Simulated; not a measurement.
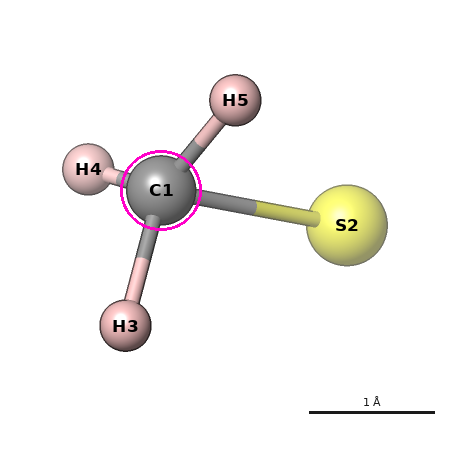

Simulated data, not a measurement (program: the program).

Orthographic view. Atoms fade into the background with distance from the viewer. Charge 0, doublet. Geometry: atoms displaced at random (about 0.13 Å) from a stationary point of GFN2-xTB.

Q: Name the neighbours of the circled atom.

A: The circled atom is C1; it is bonded to S2, H3, H4, H5.

Q: Which two atoms are farthest apart in space?

A: S2 and H3, 2.65 Å.

Q: Which atom is farthest from the viewer?

A: S2, 1.1 Å behind the mean position.

Run time: the CCSD(T)/def2-TZVPP run behind this (5 atoms in its input) took 89 s of wall time on 4 threads (processor not recorded). The program was a development build.
